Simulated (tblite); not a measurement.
## Geometry relaxation of C$_{4}$H$_{9}$B$_{2}$F (part 1 of 3)

The run: geometry relaxation of C$_{4}$H$_{9}$B$_{2}$F, SMILES FB1BCCCC1. Method and program: GFN2-xTB geometry optimisation, gas phase (tblite 0.8.0).

It belongs to a series of runs on one base structure; here: Cl replaced by F.

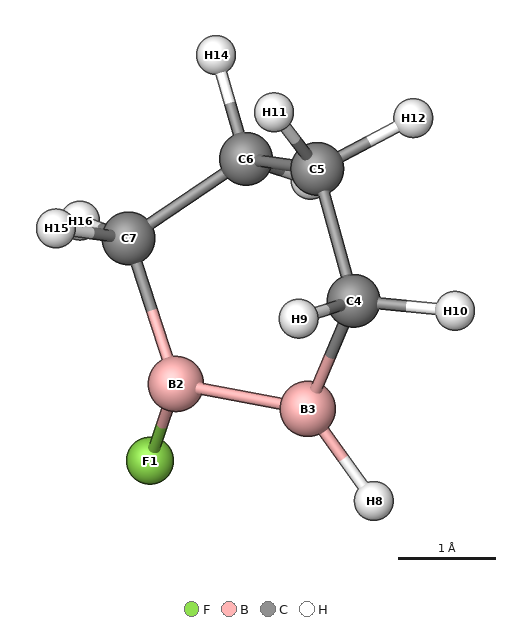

Fig. 1: The input geometry (ball-and-stick view, seen at a tilt; atoms are numbered from 1 in the order of the input).

## Summary

- outcome: converged
- total energy: −554.2269 eV
- hardware: 1 CPU thread, shared host
- wall time: 0.98 s
- peak memory: 0.18 GiB

## Input
```
{"job": {"kind": "relax", "xc": "GFN2-xTB", "basis": "xTB"}, "charge": 0, "multiplicity": 1}
F      1.407200     2.679700     0.077100
B      0.636700     1.504000     0.465700
B     -0.918800     1.349400    -0.029200
C     -1.585100    -0.081700     0.031900
C     -0.568000    -1.168800    -0.201000
C      0.828100    -0.778300    -0.413900
C      1.475700     0.151400     0.550100
H     -1.551300     2.241700    -0.487600
H     -1.970000    -0.196400     1.091800
H     -2.493000    -0.165200    -0.585800
H     -0.703900    -1.975300     0.565600
H     -0.924500    -1.684800    -1.151000
H      0.956100    -0.327900    -1.423900
H      1.467200    -1.714700    -0.440100
H      1.390500    -0.174700     1.623500
H      2.545500     0.350500     0.315500
```

The first line tells a small driver script what to run in tblite; the rest is the geometry in Å.

Launched with:
```bash
OMP_NUM_THREADS=1 python <driver script> task.json out
```

## Log
```
step      E/eV     max force
  0    -553.21887    3.657
  1    -553.73683    1.582
  2    -553.80944    0.871
  3    -553.83644    0.667
  4    -553.87466    0.366
  5    -553.88275    0.288
  6    -553.89687    0.303
  7    -553.90531    0.312
  8    -553.91992    0.356
  9    -553.93282    0.321
 10    -553.94497    0.351
 11    -553.95497    0.310
 12    -553.96459    0.249
 13    -553.97464    0.283
 14    -553.98440    0.218
 15    -553.99093    0.174
 16    -553.99477    0.162
 17    -553.99758    0.143
 18    -553.99975    0.123
 19    -554.00126    0.095
 20    -554.00236    0.084
 21    -554.00337    0.073
 22    -554.00432    0.091
 23    -554.00500    0.081
 24    -554.00542    0.045
 25    -554.00577    0.049
 26    -554.00625    0.061
 27    -554.00692    0.092
 28    -554.00779    0.097
 29    -554.00892    0.090
 30    -554.01048    0.108
 31    -554.01271    0.143
 32    -554.01575    0.201
 33    -554.01969    0.205
 34    -554.02498    0.214
 35    -554.03269    0.271
 36    -554.04283    0.270
 37    -554.04455    0.547
 38    -554.05826    0.566
 39    -554.06891    0.348
 40    -554.08043    0.362
 41    -554.09386    0.276
 42    -554.11160    0.305
 43    -554.12311    0.394
 44    -554.14484    0.302
 45    -554.16212    0.433
 46    -554.17215    0.262
 47    -554.17933    0.253
 48    -554.18606    0.247
 49    -554.19395    0.189
 50    -554.19766    0.150
 51    -554.20191    0.104
 52    -554.20376    0.098
 53    -554.20525    0.089
 54    -554.20654    0.081
 55    -554.20746    0.061
 56    -554.20796    0.045
 57    -554.20834    0.047
 58    -554.20884    0.054
 59    -554.20934    0.042
 60    -554.20970    0.038
 61    -554.20989    0.040
 62    -554.21002    0.035
 63    -554.21022    0.035
 64    -554.21046    0.042
 65    -554.21070    0.036
 66    -554.21087    0.034
 67    -554.21104    0.031
 68    -554.21126    0.038
 69    -554.21157    0.048
 70    -554.21197    0.055
 71    -554.21242    0.069
 72    -554.21296    0.073
 73    -554.21367    0.068
 74    -554.21456    0.071
 75    -554.21552    0.072
 76    -554.21645    0.076
 77    -554.21738    0.077
 78    -554.21840    0.090
 79    -554.21932    0.070
 80    -554.21957    0.136
 81    -554.22019    0.050
 82    -554.22048    0.059
 83    -554.22097    0.060
 84    -554.22170    0.044
 85    -554.22203    0.034
 86    -554.22227    0.034
 87    -554.22242    0.034
 88    -554.22266    0.035
 89    -554.22293    0.038
 90    -554.22328    0.061
 91    -554.22370    0.058
 92    -554.22414    0.057
 93    -554.22451    0.041
 94    -554.22474    0.026
 95    -554.22488    0.056
 96    -554.22499    0.049
 97    -554.22520    0.044
 98    -554.22534    0.037
 99    -554.22550    0.028
100    -554.22564    0.030
101    -554.22582    0.038
102    -554.22605    0.038
103    -554.22632    0.032
104    -554.22654    0.023
105    -554.22666    0.022
106    -554.22674    0.018
107    -554.22679    0.017
108    -554.22684    0.011
109    -554.22686    0.009
```

## Trajectory as extended XYZ (Å, eV, eV/Å), 30 of the 110 frames kept, from step=0 to step=109
```
16
Properties=species:S:1:pos:R:3:forces:R:3 step=0 energy=-553.21887
F     1.4072    2.6797    0.0771   -1.3980  -2.0550   1.0360
B     0.6367    1.5040    0.4657    2.0620   1.8520  -1.5210
B    -0.9188    1.3494   -0.0292   -1.2160   0.6340   0.2260
C    -1.5851   -0.0817    0.0319   -0.6820   1.1770   1.1830
C    -0.5680   -1.1688   -0.2010   -2.3650  -2.6630  -0.8300
C     0.8281   -0.7783   -0.4139    2.5150  -1.3810  -1.4380
C     1.4757    0.1514    0.5501    0.3810   1.9460   1.9940
H    -1.5513    2.2417   -0.4876    0.0950  -0.2040   0.0390
H    -1.9700   -0.1964    1.0918    0.2950   0.3040  -0.8500
H    -2.4930   -0.1652   -0.5858    0.4360  -0.2030   0.0860
H    -0.7039   -1.9753    0.5656    0.4880   0.6310  -0.2830
H    -0.9245   -1.6848   -1.1510    0.5710   0.2910   0.7570
H     0.9561   -0.3279   -1.4239   -0.2280  -0.1710   0.3870
H     1.4672   -1.7147   -0.4401   -0.6310   0.5920  -0.0970
H     1.3905   -0.1747    1.6235    0.3000  -0.2550  -0.9050
H     2.5455    0.3505    0.3155   -0.6240  -0.4970   0.2150
16
Properties=species:S:1:pos:R:3:forces:R:3 step=4 energy=-553.87466
F     1.3763    2.6388    0.1292    0.0110   0.0990   0.1270
B     0.6670    1.5377    0.3654    0.0690   0.1180  -0.0470
B    -0.9580    1.3914    0.0024   -0.1880   0.0450  -0.1960
C    -1.5876   -0.0513    0.0553    0.0570   0.0050   0.0130
C    -0.6032   -1.2107   -0.2237    0.0560  -0.0610   0.0130
C     0.8668   -0.8003   -0.4235    0.0590  -0.1730  -0.1960
C     1.4716    0.2027    0.5846   -0.0150  -0.3480  -0.1130
H    -1.5723    2.2522   -0.4940   -0.2430   0.1170   0.0780
H    -1.9655   -0.1745    1.0774    0.0340   0.1030   0.0190
H    -2.4694   -0.1723   -0.5782    0.0490   0.0220  -0.0030
H    -0.6752   -1.9615    0.5701    0.0930   0.1030  -0.0300
H    -0.9152   -1.7029   -1.1540    0.0700   0.0030   0.1800
H     0.9491   -0.3386   -1.4146    0.0110  -0.0620   0.0290
H     1.4673   -1.7180   -0.4468   -0.0310   0.1130   0.0350
H     1.4100   -0.2033    1.5954   -0.0520  -0.0320  -0.0170
H     2.5308    0.3193    0.3436    0.0210  -0.0520   0.1110
16
Properties=species:S:1:pos:R:3:forces:R:3 step=8 energy=-553.91992
F     1.3808    2.6598    0.1794    0.0110  -0.1040   0.1120
B     0.6718    1.5414    0.3231   -0.0600  -0.0660   0.0590
B    -0.9851    1.4172   -0.0334    0.2420  -0.0040  -0.1390
C    -1.5724   -0.0434    0.0541   -0.0030   0.0670  -0.0970
C    -0.5906   -1.2098   -0.2203   -0.0020   0.0600   0.0620
C     0.8733   -0.8223   -0.4460    0.0530   0.1590   0.0850
C     1.4614    0.1732    0.5649    0.0210   0.3460   0.0830
H    -1.6487    2.2857   -0.4729   -0.0570  -0.1090   0.1930
H    -1.9536   -0.1408    1.0801    0.0900   0.0560  -0.0510
H    -2.4522   -0.1729   -0.5764   -0.0610  -0.0640  -0.0180
H    -0.6431   -1.9433    0.5813   -0.0010  -0.0210   0.1740
H    -0.9064   -1.7207   -1.1292   -0.1050  -0.0750  -0.0440
H     0.9527   -0.3549   -1.4268    0.0480  -0.0490  -0.1880
H     1.4778   -1.7258   -0.4477    0.0430  -0.1790  -0.0850
H     1.3947   -0.2248    1.5813   -0.2180   0.0190  -0.0710
H     2.5321    0.2904    0.3772    0.0000  -0.0360  -0.0740
16
Properties=species:S:1:pos:R:3:forces:R:3 step=11 energy=-553.95497
F     1.3862    2.6639    0.2359    0.0390  -0.0010   0.1140
B     0.6737    1.5433    0.3088   -0.0650   0.0400  -0.1540
B    -0.9778    1.4313   -0.0928   -0.0170  -0.0550   0.1760
C    -1.5601   -0.0305    0.0385    0.0780  -0.0280  -0.1210
C    -0.5793   -1.2058   -0.2102    0.0300  -0.0530  -0.0520
C     0.8876   -0.8263   -0.4630   -0.0360   0.0030  -0.0020
C     1.4575    0.1794    0.5549   -0.0350  -0.0680  -0.0720
H    -1.7190    2.2954   -0.4223    0.2080  -0.1890   0.1300
H    -1.9281   -0.1033    1.0729    0.0820   0.1090  -0.1040
H    -2.4482   -0.1814   -0.5784   -0.0160  -0.0530   0.0220
H    -0.6183   -1.9257    0.6123   -0.0160   0.1370   0.0500
H    -0.9114   -1.7403   -1.1023   -0.0570  -0.0690   0.0040
H     0.9642   -0.3772   -1.4613    0.0290  -0.1040   0.0950
H     1.4869   -1.7466   -0.4586   -0.0960   0.1590  -0.0390
H     1.3441   -0.2341    1.5612   -0.1280   0.0800  -0.0380
H     2.5344    0.2668    0.3930   -0.0020   0.0910  -0.0080
16
Properties=species:S:1:pos:R:3:forces:R:3 step=15 energy=-553.99093
F     1.3962    2.6671    0.3201   -0.0460   0.0580   0.0130
B     0.6754    1.5510    0.2675    0.1230  -0.0190   0.0750
B    -0.9666    1.4275   -0.1142    0.0160  -0.0200   0.0500
C    -1.5350   -0.0280   -0.0030   -0.0470  -0.0420   0.0180
C    -0.5686   -1.2118   -0.2122   -0.0590  -0.0240  -0.0320
C     0.8899   -0.8323   -0.4821   -0.0370  -0.0860  -0.0740
C     1.4437    0.1809    0.5281   -0.0450  -0.0130  -0.0570
H    -1.7474    2.2711   -0.3398    0.0450   0.1090   0.0210
H    -1.8808   -0.0390    1.0411    0.0230   0.0250   0.0190
H    -2.4461   -0.2024   -0.5778    0.0190   0.0020  -0.0510
H    -0.5974   -1.8769    0.6556   -0.0100   0.0260  -0.0320
H    -0.9266   -1.7803   -1.0725    0.0540  -0.1250   0.0300
H     0.9806   -0.4160   -1.4859   -0.0680   0.0980  -0.0880
H     1.4832   -1.7455   -0.4758    0.0970  -0.1200   0.0800
H     1.2632   -0.2202    1.5308    0.0390   0.1130  -0.0170
H     2.5288    0.2640    0.4086   -0.1030   0.0170   0.0440
16
Properties=species:S:1:pos:R:3:forces:R:3 step=19 energy=-554.00126
F     1.3927    2.6759    0.3465   -0.0190  -0.0050   0.0220
B     0.6833    1.5536    0.2651   -0.0880   0.0360   0.0050
B    -0.9613    1.4264   -0.1108   -0.0160   0.0360  -0.0180
C    -1.5321   -0.0303   -0.0148    0.0270   0.0150  -0.0250
C    -0.5703   -1.2190   -0.2179    0.0310  -0.0270   0.0080
C     0.8890   -0.8444   -0.4972    0.0140   0.0230   0.0290
C     1.4338    0.1788    0.5117    0.0220   0.0160   0.0000
H    -1.7415    2.2792   -0.3121    0.0460   0.0590   0.0220
H    -1.8652   -0.0193    1.0350   -0.0150  -0.0430  -0.0230
H    -2.4445   -0.2076   -0.5861    0.0070   0.0270  -0.0150
H    -0.5939   -1.8613    0.6648    0.0010  -0.0380   0.0110
H    -0.9250   -1.8145   -1.0611   -0.0020  -0.0530   0.0210
H     0.9733   -0.4172   -1.5014   -0.0290  -0.0650   0.0280
H     1.4920   -1.7572   -0.4706   -0.0320   0.0460  -0.0300
H     1.2453   -0.1987    1.5208   -0.0070   0.0080   0.0060
H     2.5166    0.2647    0.4167    0.0600  -0.0340  -0.0420
16
Properties=species:S:1:pos:R:3:forces:R:3 step=23 energy=-554.00500
F     1.3850    2.6795    0.3612   -0.0090   0.0470   0.0290
B     0.6768    1.5587    0.2676    0.0610  -0.0510  -0.0150
B    -0.9620    1.4311   -0.1119    0.0160  -0.0320   0.0140
C    -1.5279   -0.0301   -0.0233   -0.0140  -0.0110  -0.0040
C    -0.5684   -1.2261   -0.2173   -0.0240   0.0220   0.0310
C     0.8885   -0.8458   -0.4973   -0.0300  -0.0070   0.0060
C     1.4343    0.1834    0.5055   -0.0020  -0.0090  -0.0070
H    -1.7299    2.2970   -0.2975   -0.0210   0.0160  -0.0020
H    -1.8626   -0.0218    1.0264   -0.0230  -0.0230  -0.0270
H    -2.4412   -0.2036   -0.5940    0.0120   0.0030  -0.0310
H    -0.5926   -1.8630    0.6702    0.0040   0.0090   0.0240
H    -0.9228   -1.8381   -1.0511    0.0130   0.0350   0.0250
H     0.9636   -0.4284   -1.5044    0.0010  -0.0010  -0.0100
H     1.4923   -1.7559   -0.4732    0.0170  -0.0020   0.0020
H     1.2393   -0.1868    1.5171    0.0220  -0.0040  -0.0090
H     2.5200    0.2589    0.4108   -0.0220   0.0070  -0.0250
16
Properties=species:S:1:pos:R:3:forces:R:3 step=26 energy=-554.00625
F     1.3803    2.6844    0.3687    0.0020  -0.0060   0.0270
B     0.6815    1.5572    0.2665   -0.0470   0.0290  -0.0130
B    -0.9613    1.4301   -0.1103    0.0250   0.0210  -0.0050
C    -1.5286   -0.0309   -0.0260   -0.0090   0.0250   0.0060
C    -0.5699   -1.2263   -0.2132    0.0250  -0.0020   0.0040
C     0.8854   -0.8470   -0.4966    0.0360   0.0000  -0.0120
C     1.4353    0.1828    0.5028    0.0060   0.0020  -0.0110
H    -1.7268    2.3026   -0.2939    0.0150  -0.0490   0.0100
H    -1.8665   -0.0267    1.0207   -0.0560  -0.0050   0.0230
H    -2.4388   -0.2017   -0.6011   -0.0040  -0.0050  -0.0440
H    -0.5921   -1.8624    0.6747   -0.0050   0.0190   0.0370
H    -0.9208   -1.8400   -1.0451   -0.0190  -0.0020  -0.0120
H     0.9603   -0.4324   -1.5051   -0.0130   0.0100  -0.0040
H     1.4935   -1.7544   -0.4738   -0.0050  -0.0200   0.0120
H     1.2415   -0.1843    1.5154    0.0260  -0.0110   0.0020
H     2.5194    0.2579    0.4048    0.0230  -0.0060  -0.0210
16
Properties=species:S:1:pos:R:3:forces:R:3 step=30 energy=-554.01048
F     1.3614    2.6986    0.4130    0.0270  -0.0650   0.0110
B     0.6864    1.5617    0.2607    0.0090  -0.0090   0.0790
B    -0.9518    1.4304   -0.1080   -0.0710  -0.0550  -0.0090
C    -1.5337   -0.0281   -0.0332    0.0280  -0.0580   0.0330
C    -0.5690   -1.2276   -0.1958   -0.0190   0.0050  -0.0380
C     0.8845   -0.8519   -0.4973   -0.0280   0.0010   0.0020
C     1.4437    0.1856    0.4874    0.0330   0.0180  -0.0230
H    -1.7116    2.3078   -0.2736   -0.0460  -0.0020  -0.0190
H    -1.9071   -0.0464    1.0019   -0.0700   0.0530  -0.0450
H    -2.4248   -0.1940   -0.6461    0.0950   0.0350   0.0390
H    -0.5909   -1.8479    0.7066    0.0130   0.0730  -0.0610
H    -0.9207   -1.8506   -1.0210   -0.0200  -0.0500   0.0400
H     0.9423   -0.4454   -1.5108    0.0150  -0.0020   0.0170
H     1.4958   -1.7581   -0.4722   -0.0420  -0.0010  -0.0010
H     1.2613   -0.1769    1.5057    0.0440   0.0270  -0.0430
H     2.5265    0.2519    0.3714    0.0330   0.0310   0.0160
16
Properties=species:S:1:pos:R:3:forces:R:3 step=34 energy=-554.02498
F     1.3205    2.7103    0.5599    0.0110  -0.1170  -0.0180
B     0.6964    1.5700    0.2683    0.0410  -0.1160   0.0650
B    -0.9437    1.4195   -0.1020    0.0600   0.1100   0.1740
C    -1.5398   -0.0326   -0.0455   -0.0850   0.0980  -0.0580
C    -0.5687   -1.2274   -0.1560   -0.0450   0.0350   0.0680
C     0.8775   -0.8640   -0.5037   -0.0250   0.0380  -0.0250
C     1.4803    0.1978    0.4283   -0.0270  -0.0300   0.0090
H    -1.6958    2.3096   -0.2170   -0.1140   0.0030  -0.0860
H    -2.0578   -0.0760    0.9271    0.0890  -0.0050  -0.1490
H    -2.3473   -0.1615   -0.7702   -0.0050   0.0090  -0.0170
H    -0.5769   -1.7717    0.7884    0.0720  -0.0910   0.0430
H    -0.9331   -1.9061   -0.9318    0.0250  -0.0480   0.0970
H     0.8993   -0.4859   -1.5266    0.0660   0.0030  -0.0770
H     1.4830   -1.7734   -0.4684   -0.0360  -0.0030  -0.0270
H     1.3363   -0.1472    1.4588    0.0480   0.0260   0.0280
H     2.5623    0.2477    0.2790   -0.0740   0.0870  -0.0270
16
Properties=species:S:1:pos:R:3:forces:R:3 step=38 energy=-554.05826
F     1.2735    2.6587    0.7819    0.2000   0.0410   0.0320
B     0.7097    1.5422    0.3312   -0.3900   0.2110   0.0490
B    -0.9407    1.4217   -0.0094   -0.2700   0.0120  -0.0750
C    -1.5741   -0.0227   -0.0779    0.5570   0.0070  -0.1010
C    -0.5887   -1.2127   -0.0747    0.2260   0.0240   0.0140
C     0.8476   -0.8666   -0.5149    0.0980  -0.1820  -0.0670
C     1.5401    0.2084    0.3364   -0.1440  -0.0240   0.0490
H    -1.7070    2.3034   -0.1811    0.1550  -0.0450   0.0250
H    -2.2976   -0.1273    0.7253   -0.0850  -0.1090   0.2610
H    -2.1893   -0.0875   -0.9685   -0.1190   0.0330  -0.3350
H    -0.5289   -1.6619    0.9189   -0.0230   0.1460   0.1180
H    -0.9504   -2.0086   -0.7380   -0.0160   0.1650   0.0500
H     0.8559   -0.5487   -1.5609   -0.1290   0.0840   0.0380
H     1.4269   -1.7895   -0.4738    0.0730  -0.1250   0.0300
H     1.5098   -0.0905    1.3899    0.0080  -0.2070   0.0870
H     2.6057    0.2904    0.1042   -0.1400  -0.0300  -0.1740
16
Properties=species:S:1:pos:R:3:forces:R:3 step=41 energy=-554.09386
F     1.2758    2.6487    0.8361   -0.0160  -0.1780  -0.0950
B     0.6897    1.5526    0.3429    0.1180   0.0190   0.1770
B    -0.9538    1.4289   -0.0032   -0.0210  -0.0510  -0.0140
C    -1.5622   -0.0183   -0.0970   -0.0960  -0.1290  -0.0040
C    -0.5751   -1.2071   -0.0514   -0.0100  -0.0560  -0.0460
C     0.8520   -0.8790   -0.5239   -0.0340  -0.0020   0.1020
C     1.5367    0.2078    0.3213   -0.1210   0.0720   0.0470
H    -1.7132    2.3034   -0.1642   -0.0420   0.1220  -0.0270
H    -2.3286   -0.1404    0.6872    0.2270  -0.0370  -0.1300
H    -2.1585   -0.0725   -1.0220    0.2060  -0.0160   0.0950
H    -0.5156   -1.6272    0.9622   -0.0020   0.2560  -0.1020
H    -0.9537   -2.0157   -0.6891    0.0060   0.0890   0.0760
H     0.8391   -0.5592   -1.5716   -0.0840  -0.0020   0.1180
H     1.4262   -1.8061   -0.4747    0.0850  -0.0230  -0.0200
H     1.5362   -0.0990    1.3789    0.0010  -0.1280  -0.0940
H     2.5977    0.2921    0.0573   -0.2170   0.0630  -0.0820
16
Properties=species:S:1:pos:R:3:forces:R:3 step=45 energy=-554.16212
F     1.2994    2.5458    1.0225   -0.0920   0.0210  -0.0080
B     0.6530    1.5190    0.4697   -0.0810  -0.0100  -0.0080
B    -0.9936    1.4311    0.0966    0.0540   0.0030  -0.2050
C    -1.5521   -0.0207   -0.1678   -0.1960   0.1200   0.0100
C    -0.5691   -1.1898    0.0167   -0.1600   0.0780   0.0740
C     0.8284   -0.9045   -0.5284    0.0020   0.0260  -0.0450
C     1.5221    0.2102    0.2619    0.0830  -0.0740   0.0310
H    -1.7449    2.3078   -0.1447    0.1370  -0.0390   0.0920
H    -2.4393   -0.1927    0.4612    0.1370  -0.0630  -0.1460
H    -1.9581   -0.0124   -1.2001    0.2390  -0.1360   0.3340
H    -0.4583   -1.4252    1.0822   -0.1260   0.0990  -0.0770
H    -0.9764   -2.0801   -0.4665    0.0170  -0.0430  -0.0330
H     0.7784   -0.6037   -1.5771   -0.1140  -0.0070  -0.0250
H     1.3994   -1.8383   -0.4903    0.0960   0.1270   0.0590
H     1.6815   -0.1193    1.3001    0.0670  -0.1480  -0.0920
H     2.5220    0.3817   -0.1474   -0.0630   0.0460   0.0410
16
Properties=species:S:1:pos:R:3:forces:R:3 step=49 energy=-554.19395
F     1.2766    2.5332    1.0689   -0.1330  -0.1040  -0.0410
B     0.6426    1.5062    0.4942    0.1400   0.0150   0.0030
B    -0.9900    1.4313    0.0922   -0.0370  -0.0900  -0.0190
C    -1.5615   -0.0135   -0.1740    0.1180  -0.1360   0.0580
C    -0.5814   -1.1766    0.0426    0.0850  -0.1250   0.0330
C     0.8141   -0.9036   -0.5254   -0.0180   0.0230   0.0080
C     1.5275    0.2068    0.2527   -0.0290   0.0570   0.0350
H    -1.7225    2.3179   -0.1300   -0.0010   0.0830   0.0070
H    -2.4742   -0.2329    0.3912    0.0260   0.1150  -0.0730
H    -1.8768   -0.0165   -1.2243   -0.0150  -0.0060  -0.0110
H    -0.4712   -1.3607    1.1164   -0.0760  -0.0230  -0.0600
H    -0.9792   -2.0924   -0.4155    0.0260   0.1450   0.0990
H     0.7343   -0.6189   -1.5770   -0.0460   0.0360  -0.0040
H     1.4096   -1.8210   -0.4847   -0.0560   0.0120   0.0170
H     1.7452   -0.1591    1.2680    0.0570  -0.0270  -0.1200
H     2.4993    0.4089   -0.2067   -0.0400   0.0260   0.0680
```

Hardware: one thread of Arm Neoverse N1. The machine was shared with other jobs.
